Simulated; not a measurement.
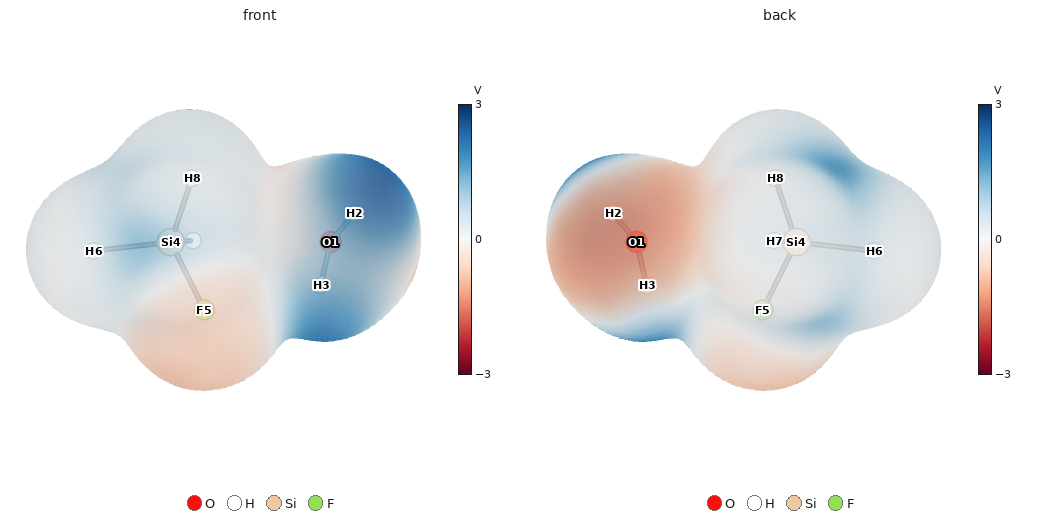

*H2O···FH3Si (SMILES O.[SiH3]F). The molecular electrostatic potential painted on the density surface at 0.002 e/bohr³, seen from the front and from behind; the colour scale runs from red (negative) to blue (positive).*

Geometry: PBE0-D4/def2-TZVP.

Theory: RKS PBE0-D4/def2-TZVPPD.

The calculation's input:

```
crystal:
  periodic: [false, false, false]
  atoms:
    - {symbol: O, position_ang: [-0.011355, 0.409264, -1.833751]}
    - {symbol: H, position_ang: [0.854762, 0.421380, -2.247347]}
    - {symbol: H, position_ang: [-0.249662, -0.520111, -1.770756]}
    - {symbol: Si, position_ang: [-0.110235, -0.013138, 1.175517]}
    - {symbol: F, position_ang: [-0.418271, -1.358735, 0.345577]}
    - {symbol: H, position_ang: [-0.218159, -0.385197, 2.608896]}
    - {symbol: H, position_ang: [-1.116849, 1.014190, 0.839430]}
    - {symbol: H, position_ang: [1.269769, 0.432449, 0.882333]}
basis:
  gaussian: {orbitals: "def2-TZVPPD.json"}
hamiltonian: {xc: pbe0, dispersion: d4}
output: {orbitals: {seedname: orbitals}}
```

Command:

```sh
dft run in.yaml --threads 4 --pin off --events-out ev --progress --plain --max-ram 9574MiB
```

**Which sites attract a positive test charge, and which a negative one?**

A positive charge is drawn to the negative regions and a negative charge to the positive ones. The most negative region (about −1.5 V) lies over O1, the most positive (about +2.5 V) over H2. O1 is a likely acceptor of a hydrogen bond.

Time and hardware: the PBE0-D4/def2-TZVPPD run behind this (8 atoms in its input) needed 1.5 s (wall time) on 4 threads of Arm Neoverse V2. The host was shared, so the time is rough. The program was a development build.
